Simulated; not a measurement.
**Molecular dynamics, with input and output: Si$_{2}$H$_{4}$ClF (part 1 of 3)**

System: Si$_{2}$H$_{4}$ClF.
Method: RKS B3LYP/6-31G*.

It belongs to a series of runs on one base structure; here: dynamics from the highest image of the converged band. Figures and captions count atoms from 1; the log counts them from 0 in places.

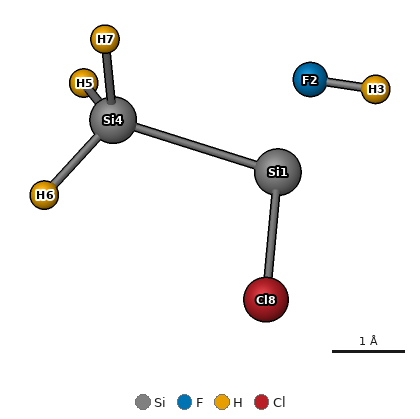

**Figure 1.** The input geometry (ball-and-stick view, seen at a tilt; atoms are numbered from 1 in the order of the input).

### Input file
```yaml
crystal:
  periodic: [false, false, false]
  atoms:
    - { symbol: Si, position_ang: [-0.324397, -0.506558, -0.794183] }
    - { symbol: F, position_ang: [1.596617, 0.327763, 0.315606] }
    - { symbol: H, position_ang: [2.139216, -0.433858, 0.426562] }
    - { symbol: Si, position_ang: [-1.242144, 1.747845, -0.799156] }
    - { symbol: H, position_ang: [-1.677807, 2.095722, -2.185361] }
    - { symbol: H, position_ang: [-2.399934, 1.952491, 0.115331] }
    - { symbol: H, position_ang: [-0.171377, 2.721065, -0.427748] }
    - { symbol: Cl, position_ang: [-1.176475, -1.202568, 1.047449] }
basis:
  gaussian: { orbitals: "6-31G*" }
hamiltonian:
  xc: b3lyp
md:
  timestep: 0.5
  n_steps: 200
  ensemble: nve
  temperature: 100.0
  initial_velocities: maxwell_boltzmann
  seed: 5842
```

Launch command:
```bash
dft run input.yaml --threads 1 --pin off --max-ram 2048MiB --backend cpu --events-out ev --progress --plain --runs-dir out
```

### Log
```
Engine: dft, x86_64-unknown-linux-gnu
Functional definition: B3LYP
  parameter a0 = 0.2
  parameter ax = 0.72
  parameter ac = 0.81
  exchange = (1 - a0 - ax)*slater_x + ax*b88_x + a0*exact_x
  correlation = (1 - ac)*vwn_rpa_c + ac*lyp_c
807 factors; integrals over basis functions are off by at most 5.8e-4 eV
mean field evaluation 1: about -31057.7191 eV, gradient 2.8e1 eV
mean field evaluation 2: about -31056.7963 eV, gradient 3.9e1 eV
mean field evaluation 4: about -31059.4092 eV, gradient 9.0e-1 eV
mean field evaluation 8: about -31059.4251 eV, gradient 2.3e-2 eV
mean field -31059.42506466 eV, -1141.4128182918 hartree, gradient 3.4e-5 eV, S^2 0.000000; 0 other end points of the search recorded, 0 dependent functions left out
the calculation of the forces begins
reference -31059.42531670 eV, -1141.4128275543 hartree; 29, 29 occupied and 51, 51 virtual orbitals, 807 factors
md step     0: t =     0.00 fs  T =   100.0 K  F+E_penalty+E_count = -31059.42506466 eV  E_kin = 0.077556 eV  conserved = -31059.34750866 eV  (24 SCF iters)
these checks for a lower state are left out or cut short: starts, cluster_reference, orbital_swaps, neighbouring_geometries, increment
807 factors; integrals over basis functions are off by at most 5.8e-4 eV
mean field evaluation 16: about -31059.4238 eV, gradient 2.6e-1 eV
mean field -31059.42408929 eV, -1141.4127824475 hartree, gradient 8.4e-6 eV, S^2 0.000000; 0 other end points of the search recorded, 0 dependent functions left out
the calculation of the forces begins
reference -31059.42434132 eV, -1141.4127917094 hartree; 29, 29 occupied and 51, 51 virtual orbitals, 807 factors
md step     1: t =     0.50 fs  T =    98.8 K  F+E_penalty+E_count = -31059.42408929 eV  E_kin = 0.076591 eV  conserved = -31059.34749788 eV  (23 SCF iters)
[... from here on the SCF iterations and repeated set-up lines of each step are left out, up to the last step ...]
md step     2: t =     1.00 fs  T =    95.1 K  F+E_penalty+E_count = -31059.42123260 eV  E_kin = 0.073763 eV  conserved = -31059.34746990 eV  (24 SCF iters)
md step     3: t =     1.50 fs  T =    89.6 K  F+E_penalty+E_count = -31059.41693629 eV  E_kin = 0.069506 eV  conserved = -31059.34743007 eV  (24 SCF iters)
md step     4: t =     2.00 fs  T =    83.1 K  F+E_penalty+E_count = -31059.41182849 eV  E_kin = 0.064442 eV  conserved = -31059.34738615 eV  (23 SCF iters)
md step     5: t =     2.50 fs  T =    76.4 K  F+E_penalty+E_count = -31059.40660356 eV  E_kin = 0.059258 eV  conserved = -31059.34734576 eV  (23 SCF iters)
md step     6: t =     3.00 fs  T =    70.4 K  F+E_penalty+E_count = -31059.40190153 eV  E_kin = 0.054586 eV  conserved = -31059.34731504 eV  (23 SCF iters)
md step     7: t =     3.50 fs  T =    65.6 K  F+E_penalty+E_count = -31059.39821102 eV  E_kin = 0.050913 eV  conserved = -31059.34729767 eV  (22 SCF iters)
md step     8: t =     4.00 fs  T =    62.6 K  F+E_penalty+E_count = -31059.39580987 eV  E_kin = 0.048515 eV  conserved = -31059.34729480 eV  (23 SCF iters)
md step     9: t =     4.50 fs  T =    61.2 K  F+E_penalty+E_count = -31059.39474603 eV  E_kin = 0.047441 eV  conserved = -31059.34730541 eV  (22 SCF iters)
md step    10: t =     5.00 fs  T =    61.3 K  F+E_penalty+E_count = -31059.39485312 eV  E_kin = 0.047526 eV  conserved = -31059.34732685 eV  (22 SCF iters)
md step    11: t =     5.50 fs  T =    62.5 K  F+E_penalty+E_count = -31059.39579151 eV  E_kin = 0.048436 eV  conserved = -31059.34735544 eV  (23 SCF iters)
md step    12: t =     6.00 fs  T =    64.1 K  F+E_penalty+E_count = -31059.39710702 eV  E_kin = 0.049720 eV  conserved = -31059.34738682 eV  (22 SCF iters)
md step    13: t =     6.50 fs  T =    65.6 K  F+E_penalty+E_count = -31059.39830082 eV  E_kin = 0.050885 eV  conserved = -31059.34741608 eV  (22 SCF iters)
md step    14: t =     7.00 fs  T =    66.4 K  F+E_penalty+E_count = -31059.39890675 eV  E_kin = 0.051468 eV  conserved = -31059.34743839 eV  (24 SCF iters)
md step    15: t =     7.50 fs  T =    65.9 K  F+E_penalty+E_count = -31059.39856907 eV  E_kin = 0.051119 eV  conserved = -31059.34744959 eV  (24 SCF iters)
md step    16: t =     8.00 fs  T =    64.0 K  F+E_penalty+E_count = -31059.39711159 eV  E_kin = 0.049665 eV  conserved = -31059.34744646 eV  (24 SCF iters)
md step    17: t =     8.50 fs  T =    60.8 K  F+E_penalty+E_count = -31059.39458671 eV  E_kin = 0.047159 eV  conserved = -31059.34742810 eV  (24 SCF iters)
md step    18: t =     9.00 fs  T =    56.6 K  F+E_penalty+E_count = -31059.39128849 eV  E_kin = 0.043892 eV  conserved = -31059.34739651 eV  (23 SCF iters)
md step    19: t =     9.50 fs  T =    52.0 K  F+E_penalty+E_count = -31059.38771952 eV  E_kin = 0.040363 eV  conserved = -31059.34735684 eV  (22 SCF iters)
md step    20: t =    10.00 fs  T =    48.0 K  F+E_penalty+E_count = -31059.38450924 eV  E_kin = 0.037193 eV  conserved = -31059.34731648 eV  (25 SCF iters)
md step    21: t =    10.50 fs  T =    45.1 K  F+E_penalty+E_count = -31059.38229622 eV  E_kin = 0.035013 eV  conserved = -31059.34728365 eV  (22 SCF iters)
md step    22: t =    11.00 fs  T =    44.3 K  F+E_penalty+E_count = -31059.38159885 eV  E_kin = 0.034334 eV  conserved = -31059.34726534 eV  (23 SCF iters)
md step    23: t =    11.50 fs  T =    45.7 K  F+E_penalty+E_count = -31059.38270602 eV  E_kin = 0.035440 eV  conserved = -31059.34726553 eV  (23 SCF iters)
md step    24: t =    12.00 fs  T =    49.4 K  F+E_penalty+E_count = -31059.38561491 eV  E_kin = 0.038330 eV  conserved = -31059.34728446 eV  (23 SCF iters)
md step    25: t =    12.50 fs  T =    55.1 K  F+E_penalty+E_count = -31059.39002901 eV  E_kin = 0.042711 eV  conserved = -31059.34731833 eV  (22 SCF iters)
md step    26: t =    13.00 fs  T =    62.0 K  F+E_penalty+E_count = -31059.39541464 eV  E_kin = 0.048053 eV  conserved = -31059.34736114 eV  (23 SCF iters)
md step    27: t =    13.50 fs  T =    69.2 K  F+E_penalty+E_count = -31059.40109661 eV  E_kin = 0.053691 eV  conserved = -31059.34740568 eV  (22 SCF iters)
md step    28: t =    14.00 fs  T =    76.0 K  F+E_penalty+E_count = -31059.40637175 eV  E_kin = 0.058927 eV  conserved = -31059.34744506 eV  (23 SCF iters)
md step    29: t =    14.50 fs  T =    81.4 K  F+E_penalty+E_count = -31059.41061765 eV  E_kin = 0.063144 eV  conserved = -31059.34747372 eV  (23 SCF iters)
md step    30: t =    15.00 fs  T =    85.0 K  F+E_penalty+E_count = -31059.41338099 eV  E_kin = 0.065893 eV  conserved = -31059.34748790 eV  (23 SCF iters)
md step    31: t =    15.50 fs  T =    86.3 K  F+E_penalty+E_count = -31059.41443681 eV  E_kin = 0.066951 eV  conserved = -31059.34748601 eV  (24 SCF iters)
md step    32: t =    16.00 fs  T =    85.5 K  F+E_penalty+E_count = -31059.41381395 eV  E_kin = 0.066345 eV  conserved = -31059.34746864 eV  (24 SCF iters)
md step    33: t =    16.50 fs  T =    83.0 K  F+E_penalty+E_count = -31059.41178567 eV  E_kin = 0.064347 eV  conserved = -31059.34743861 eV  (23 SCF iters)
md step    34: t =    17.00 fs  T =    79.2 K  F+E_penalty+E_count = -31059.40882524 eV  E_kin = 0.061424 eV  conserved = -31059.34740093 eV  (24 SCF iters)
md step    35: t =    17.50 fs  T =    75.0 K  F+E_penalty+E_count = -31059.40552845 eV  E_kin = 0.058167 eV  conserved = -31059.34736185 eV  (23 SCF iters)
md step    36: t =    18.00 fs  T =    71.2 K  F+E_penalty+E_count = -31059.40251221 eV  E_kin = 0.055184 eV  conserved = -31059.34732854 eV  (24 SCF iters)
md step    37: t =    18.50 fs  T =    68.3 K  F+E_penalty+E_count = -31059.40030223 eV  E_kin = 0.052995 eV  conserved = -31059.34730738 eV  (23 SCF iters)
md step    38: t =    19.00 fs  T =    67.0 K  F+E_penalty+E_count = -31059.39923269 eV  E_kin = 0.051930 eV  conserved = -31059.34730250 eV  (22 SCF iters)
md step    39: t =    19.50 fs  T =    67.1 K  F+E_penalty+E_count = -31059.39938120 eV  E_kin = 0.052067 eV  conserved = -31059.34731464 eV  (22 SCF iters)
md step    40: t =    20.00 fs  T =    68.6 K  F+E_penalty+E_count = -31059.40055700 eV  E_kin = 0.053216 eV  conserved = -31059.34734088 eV  (24 SCF iters)
md step    41: t =    20.50 fs  T =    70.9 K  F+E_penalty+E_count = -31059.40234649 eV  E_kin = 0.054971 eV  conserved = -31059.34737542 eV  (24 SCF iters)
md step    42: t =    21.00 fs  T =    73.2 K  F+E_penalty+E_count = -31059.40420441 eV  E_kin = 0.056793 eV  conserved = -31059.34741113 eV  (25 SCF iters)
md step    43: t =    21.50 fs  T =    74.9 K  F+E_penalty+E_count = -31059.40556650 eV  E_kin = 0.058125 eV  conserved = -31059.34744130 eV  (24 SCF iters)
md step    44: t =    22.00 fs  T =    75.4 K  F+E_penalty+E_count = -31059.40595675 eV  E_kin = 0.058496 eV  conserved = -31059.34746070 eV  (24 SCF iters)
md step    45: t =    22.50 fs  T =    74.3 K  F+E_penalty+E_count = -31059.40506947 eV  E_kin = 0.057603 eV  conserved = -31059.34746654 eV  (24 SCF iters)
md step    46: t =    23.00 fs  T =    71.4 K  F+E_penalty+E_count = -31059.40281530 eV  E_kin = 0.055357 eV  conserved = -31059.34745815 eV  (23 SCF iters)
md step    47: t =    23.50 fs  T =    66.9 K  F+E_penalty+E_count = -31059.39933201 eV  E_kin = 0.051895 eV  conserved = -31059.34743665 eV  (24 SCF iters)
md step    48: t =    24.00 fs  T =    61.3 K  F+E_penalty+E_count = -31059.39496548 eV  E_kin = 0.047560 eV  conserved = -31059.34740501 eV  (23 SCF iters)
md step    49: t =    24.50 fs  T =    55.3 K  F+E_penalty+E_count = -31059.39022521 eV  E_kin = 0.042858 eV  conserved = -31059.34736675 eV  (24 SCF iters)
md step    50: t =    25.00 fs  T =    49.5 K  F+E_penalty+E_count = -31059.38572178 eV  E_kin = 0.038395 eV  conserved = -31059.34732707 eV  (24 SCF iters)
md step    51: t =    25.50 fs  T =    44.9 K  F+E_penalty+E_count = -31059.38208566 eV  E_kin = 0.034794 eV  conserved = -31059.34729179 eV  (23 SCF iters)
md step    52: t =    26.00 fs  T =    42.0 K  F+E_penalty+E_count = -31059.37987486 eV  E_kin = 0.032608 eV  conserved = -31059.34726696 eV  (24 SCF iters)
md step    53: t =    26.50 fs  T =    41.5 K  F+E_penalty+E_count = -31059.37948034 eV  E_kin = 0.032223 eV  conserved = -31059.34725763 eV  (24 SCF iters)
md step    54: t =    27.00 fs  T =    43.6 K  F+E_penalty+E_count = -31059.38104642 eV  E_kin = 0.033779 eV  conserved = -31059.34726696 eV  (24 SCF iters)
md step    55: t =    27.50 fs  T =    47.9 K  F+E_penalty+E_count = -31059.38442449 eV  E_kin = 0.037130 eV  conserved = -31059.34729431 eV  (24 SCF iters)
md step    56: t =    28.00 fs  T =    54.0 K  F+E_penalty+E_count = -31059.38918086 eV  E_kin = 0.041845 eV  conserved = -31059.34733563 eV  (24 SCF iters)
md step    57: t =    28.50 fs  T =    61.0 K  F+E_penalty+E_count = -31059.39466329 eV  E_kin = 0.047280 eV  conserved = -31059.34738326 eV  (24 SCF iters)
md step    58: t =    29.00 fs  T =    67.9 K  F+E_penalty+E_count = -31059.40012036 eV  E_kin = 0.052692 eV  conserved = -31059.34742796 eV  (23 SCF iters)
md step    59: t =    29.50 fs  T =    74.0 K  F+E_penalty+E_count = -31059.40484730 eV  E_kin = 0.057386 eV  conserved = -31059.34746096 eV  (24 SCF iters)
md step    60: t =    30.00 fs  T =    78.5 K  F+E_penalty+E_count = -31059.40832358 eV  E_kin = 0.060847 eV  conserved = -31059.34747625 eV  (24 SCF iters)
md step    61: t =    30.50 fs  T =    81.0 K  F+E_penalty+E_count = -31059.41030823 eV  E_kin = 0.062837 eV  conserved = -31059.34747160 eV  (23 SCF iters)
md step    62: t =    31.00 fs  T =    81.8 K  F+E_penalty+E_count = -31059.41087195 eV  E_kin = 0.063422 eV  conserved = -31059.34744953 eV  (24 SCF iters)
md step    63: t =    31.50 fs  T =    81.2 K  F+E_penalty+E_count = -31059.41035984 eV  E_kin = 0.062944 eV  conserved = -31059.34741589 eV  (24 SCF iters)
md step    64: t =    32.00 fs  T =    79.8 K  F+E_penalty+E_count = -31059.40929971 eV  E_kin = 0.061921 eV  conserved = -31059.34737845 eV  (25 SCF iters)
md step    65: t =    32.50 fs  T =    78.6 K  F+E_penalty+E_count = -31059.40828038 eV  E_kin = 0.060935 eV  conserved = -31059.34734493 eV  (24 SCF iters)
md step    66: t =    33.00 fs  T =    78.0 K  F+E_penalty+E_count = -31059.40782965 eV  E_kin = 0.060508 eV  conserved = -31059.34732148 eV  (24 SCF iters)
md step    67: t =    33.50 fs  T =    78.7 K  F+E_penalty+E_count = -31059.40831749 eV  E_kin = 0.061006 eV  conserved = -31059.34731156 eV  (23 SCF iters)
md step    68: t =    34.00 fs  T =    80.7 K  F+E_penalty+E_count = -31059.40990058 eV  E_kin = 0.062585 eV  conserved = -31059.34731580 eV  (24 SCF iters)
md step    69: t =    34.50 fs  T =    84.0 K  F+E_penalty+E_count = -31059.41251147 eV  E_kin = 0.065179 eV  conserved = -31059.34733243 eV  (23 SCF iters)
md step    70: t =    35.00 fs  T =    88.4 K  F+E_penalty+E_count = -31059.41588503 eV  E_kin = 0.068527 eV  conserved = -31059.34735828 eV  (24 SCF iters)
md step    71: t =    35.50 fs  T =    93.1 K  F+E_penalty+E_count = -31059.41960859 eV  E_kin = 0.072219 eV  conserved = -31059.34738947 eV  (24 SCF iters)
md step    72: t =    36.00 fs  T =    97.7 K  F+E_penalty+E_count = -31059.42318361 eV  E_kin = 0.075762 eV  conserved = -31059.34742184 eV  (24 SCF iters)
md step    73: t =    36.50 fs  T =   101.4 K  F+E_penalty+E_count = -31059.42609213 eV  E_kin = 0.078641 eV  conserved = -31059.34745120 eV  (24 SCF iters)
md step    74: t =    37.00 fs  T =   103.7 K  F+E_penalty+E_count = -31059.42786519 eV  E_kin = 0.080392 eV  conserved = -31059.34747317 eV  (24 SCF iters)
md step    75: t =    37.50 fs  T =   104.0 K  F+E_penalty+E_count = -31059.42815248 eV  E_kin = 0.080669 eV  conserved = -31059.34748388 eV  (24 SCF iters)
md step    76: t =    38.00 fs  T =   102.3 K  F+E_penalty+E_count = -31059.42678573 eV  E_kin = 0.079305 eV  conserved = -31059.34748044 eV  (24 SCF iters)
md step    77: t =    38.50 fs  T =    98.5 K  F+E_penalty+E_count = -31059.42382456 eV  E_kin = 0.076363 eV  conserved = -31059.34746197 eV  (24 SCF iters)
md step    78: t =    39.00 fs  T =    93.0 K  F+E_penalty+E_count = -31059.41956954 eV  E_kin = 0.072140 eV  conserved = -31059.34743001 eV  (24 SCF iters)
md step    79: t =    39.50 fs  T =    86.6 K  F+E_penalty+E_count = -31059.41453306 eV  E_kin = 0.067144 eV  conserved = -31059.34738926 eV  (23 SCF iters)
md step    80: t =    40.00 fs  T =    80.0 K  F+E_penalty+E_count = -31059.40936498 eV  E_kin = 0.062019 eV  conserved = -31059.34734641 eV  (24 SCF iters)
md step    81: t =    40.50 fs  T =    74.1 K  F+E_penalty+E_count = -31059.40474598 eV  E_kin = 0.057437 eV  conserved = -31059.34730897 eV  (23 SCF iters)
md step    82: t =    41.00 fs  T =    69.6 K  F+E_penalty+E_count = -31059.40126836 eV  E_kin = 0.053985 eV  conserved = -31059.34728361 eV  (24 SCF iters)
md step    83: t =    41.50 fs  T =    67.1 K  F+E_penalty+E_count = -31059.39933082 eV  E_kin = 0.052056 eV  conserved = -31059.34727476 eV  (24 SCF iters)
md step    84: t =    42.00 fs  T =    66.8 K  F+E_penalty+E_count = -31059.39907041 eV  E_kin = 0.051787 eV  conserved = -31059.34728338 eV  (24 SCF iters)
md step    85: t =    42.50 fs  T =    68.4 K  F+E_penalty+E_count = -31059.40034748 eV  E_kin = 0.053040 eV  conserved = -31059.34730702 eV  (23 SCF iters)
md step    86: t =    43.00 fs  T =    71.5 K  F+E_penalty+E_count = -31059.40278524 eV  E_kin = 0.055445 eV  conserved = -31059.34734047 eV  (25 SCF iters)
md step    87: t =    43.50 fs  T =    75.4 K  F+E_penalty+E_count = -31059.40585231 eV  E_kin = 0.058475 eV  conserved = -31059.34737711 eV  (24 SCF iters)
md step    88: t =    44.00 fs  T =    79.4 K  F+E_penalty+E_count = -31059.40896765 eV  E_kin = 0.061557 eV  conserved = -31059.34741021 eV  (24 SCF iters)
md step    89: t =    44.50 fs  T =    82.7 K  F+E_penalty+E_count = -31059.41160600 eV  E_kin = 0.064172 eV  conserved = -31059.34743417 eV  (24 SCF iters)
md step    90: t =    45.00 fs  T =    85.0 K  F+E_penalty+E_count = -31059.41338585 eV  E_kin = 0.065941 eV  conserved = -31059.34744535 eV  (24 SCF iters)
md step    91: t =    45.50 fs  T =    86.0 K  F+E_penalty+E_count = -31059.41412915 eV  E_kin = 0.066687 eV  conserved = -31059.34744207 eV  (24 SCF iters)
md step    92: t =    46.00 fs  T =    85.7 K  F+E_penalty+E_count = -31059.41388834 eV  E_kin = 0.066463 eV  conserved = -31059.34742499 eV  (24 SCF iters)
md step    93: t =    46.50 fs  T =    84.5 K  F+E_penalty+E_count = -31059.41293710 eV  E_kin = 0.065540 eV  conserved = -31059.34739680 eV  (24 SCF iters)
md step    94: t =    47.00 fs  T =    83.0 K  F+E_penalty+E_count = -31059.41172508 eV  E_kin = 0.064362 eV  conserved = -31059.34736259 eV  (24 SCF iters)
md step    95: t =    47.50 fs  T =    81.8 K  F+E_penalty+E_count = -31059.41079784 eV  E_kin = 0.063469 eV  conserved = -31059.34732890 eV  (24 SCF iters)
md step    96: t =    48.00 fs  T =    81.7 K  F+E_penalty+E_count = -31059.41069370 eV  E_kin = 0.063391 eV  conserved = -31059.34730249 eV  (24 SCF iters)
md step    97: t =    48.50 fs  T =    83.2 K  F+E_penalty+E_count = -31059.41183622 eV  E_kin = 0.064547 eV  conserved = -31059.34728892 eV  (24 SCF iters)
md step    98: t =    49.00 fs  T =    86.6 K  F+E_penalty+E_count = -31059.41444550 eV  E_kin = 0.067154 eV  conserved = -31059.34729119 eV  (24 SCF iters)
md step    99: t =    49.50 fs  T =    91.8 K  F+E_penalty+E_count = -31059.41848893 eV  E_kin = 0.071180 eV  conserved = -31059.34730912 eV  (24 SCF iters)
md step   100: t =    50.00 fs  T =    98.4 K  F+E_penalty+E_count = -31059.42368310 eV  E_kin = 0.076344 eV  conserved = -31059.34733934 eV  (24 SCF iters)
md step   101: t =    50.50 fs  T =   105.9 K  F+E_penalty+E_count = -31059.42954540 eV  E_kin = 0.082169 eV  conserved = -31059.34737640 eV  (24 SCF iters)
md step   102: t =    51.00 fs  T =   113.6 K  F+E_penalty+E_count = -31059.43548130 eV  E_kin = 0.088067 eV  conserved = -31059.34741383 eV  (24 SCF iters)
md step   103: t =    51.50 fs  T =   120.5 K  F+E_penalty+E_count = -31059.44088698 eV  E_kin = 0.093441 eV  conserved = -31059.34744570 eV  (24 SCF iters)
md step   104: t =    52.00 fs  T =   126.1 K  F+E_penalty+E_count = -31059.44524474 eV  E_kin = 0.097777 eV  conserved = -31059.34746766 eV  (23 SCF iters)
md step   105: t =    52.50 fs  T =   129.9 K  F+E_penalty+E_count = -31059.44819428 eV  E_kin = 0.100717 eV  conserved = -31059.34747739 eV  (24 SCF iters)
md step   106: t =    53.00 fs  T =   131.6 K  F+E_penalty+E_count = -31059.44957199 eV  E_kin = 0.102098 eV  conserved = -31059.34747448 eV  (24 SCF iters)
md step   107: t =    53.50 fs  T =   131.5 K  F+E_penalty+E_count = -31059.44941958 eV  E_kin = 0.101960 eV  conserved = -31059.34745996 eV  (26 SCF iters)
```

Timing: the B3LYP/6-31G* dynamics run behind this (8 atoms in its input) needed 4.2 min on one thread of AMD EPYC 9R45 (Zen 5), with a peak memory of 0.17 GiB. The host was shared, and the program was a development build.
